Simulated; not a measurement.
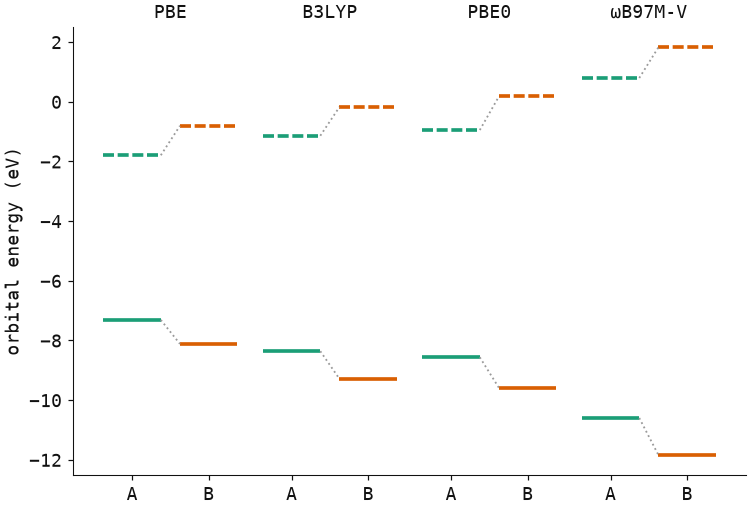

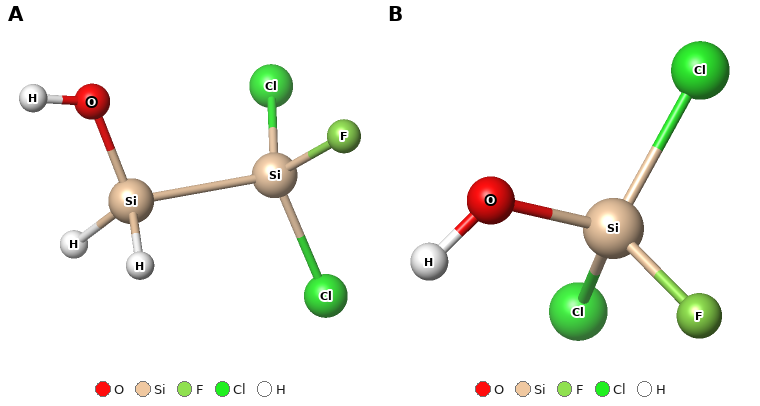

One change: A, Si₂H₃OCl₂F (SMILES O[SiH2][Si](F)(Cl)Cl), becomes B, SiHOCl₂F (SMILES O[Si](F)(Cl)Cl). SiH₃O (bound through Si) on Si is replaced by OH. HOMO (solid) and LUMO (dashed) computed in def2-TZVPP at PBE0-D4/def2-TZVP geometries, both minima by their frequencies, gas phase. Empty levels above zero depend strongly on the basis.

What does the change do to HOMO and LUMO?

Answer. PBE: the HOMO falls by 0.80 eV, the LUMO rises by 0.99 eV, and the separation goes from 5.52 to 7.31 eV. B3LYP: the HOMO falls by 0.93 eV, the LUMO rises by 0.96 eV, and the separation goes from 7.22 to 9.11 eV. PBE0: the HOMO falls by 1.03 eV, the LUMO rises by 1.13 eV, and the separation goes from 7.61 to 9.77 eV. ωB97M-V: the HOMO falls by 1.24 eV, the LUMO rises by 1.03 eV, and the separation goes from 11.39 to 13.66 eV.

Do the functionals agree on the effect?

Answer. They agree on the direction for both levels; the HOMO shift lies between −1.24 and −0.80 eV and the LUMO shift between 0.96 and 1.13 eV, while the separations themselves differ by up to 6.4 eV between functionals.

Known limits of this run: one conformer of each flexible molecule.
